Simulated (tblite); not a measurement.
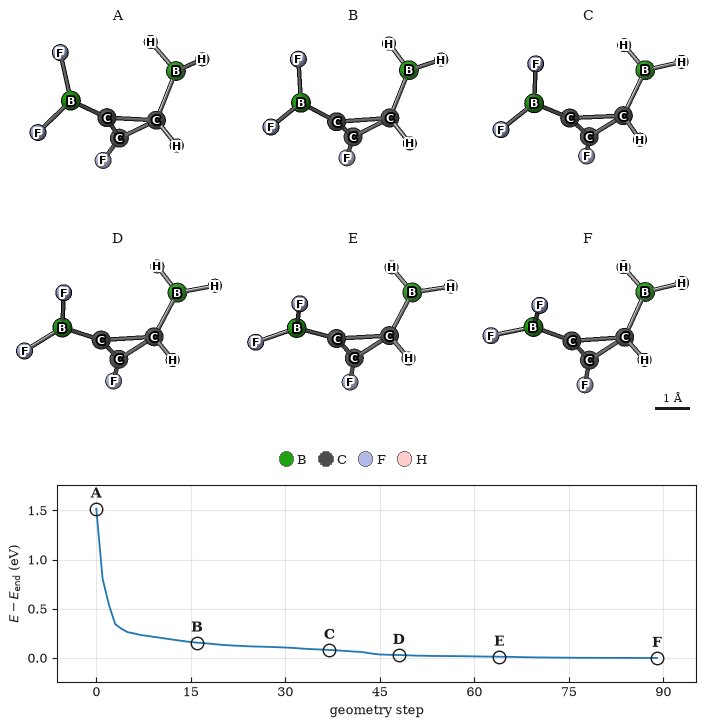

Frames of a relaxation of C3H3B2F3, marked on the history of the run. A ball-and-stick model, seen at a tilt.

The calculation used GFN2-xTB geometry optimisation, gas phase (tblite). 

**Describe the path.**

The largest move after the best rigid fit is that of an F atom, 1.44 Å. By element the largest moves are F 1.44 Å, H 0.69 Å, B 0.25 Å, C 0.23 Å. Near-neighbour distances that change, for instance: B–F 1.460 → 1.318 Å, C–C 1.501 → 1.589 Å, C–F 1.390 → 1.302 Å, B–C 1.587 → 1.541 Å. Among the angles between lasting bonds that change: C–C–F 152.0° → 140.9°, B–C–C 109.9° → 119.4°, H–B–H 114.0° → 120.9°. Groups turn about B–C by about 70°. Over 89 geometry steps the energy falls by 1.518 eV. The run took 0.72 s on 1 thread of Arm Neoverse N1 (shared host). From step 0 to 16: F atoms move most (0.27 Å), energy −1.363 eV. From step 16 to 37: an F atom moves most (0.42 Å), energy −0.074 eV. From step 37 to 48: an F atom moves most (0.38 Å), energy −0.051 eV. From step 48 to 64: an F atom moves most (0.43 Å), energy −0.017 eV. From step 64 to 89: an H atom moves most (0.21 Å), energy −0.013 eV.

```csv
step,"E − E(0), eV"
0,0.0000
1,-0.7123
2,-0.9762
3,-1.1748
4,-1.2223
5,-1.2568
6,-1.2691
7,-1.2849
8,-1.2934
9,-1.3030
10,-1.3116
14,-1.3485
18,-1.3733
22,-1.3930
27,-1.4052
31,-1.4157
35,-1.4312
39,-1.4450
43,-1.4664
47,-1.4873
52,-1.4961
56,-1.4994
60,-1.5024
64,-1.5059
68,-1.5108
72,-1.5142
77,-1.5169
81,-1.5176
85,-1.5182
89,-1.5184
```
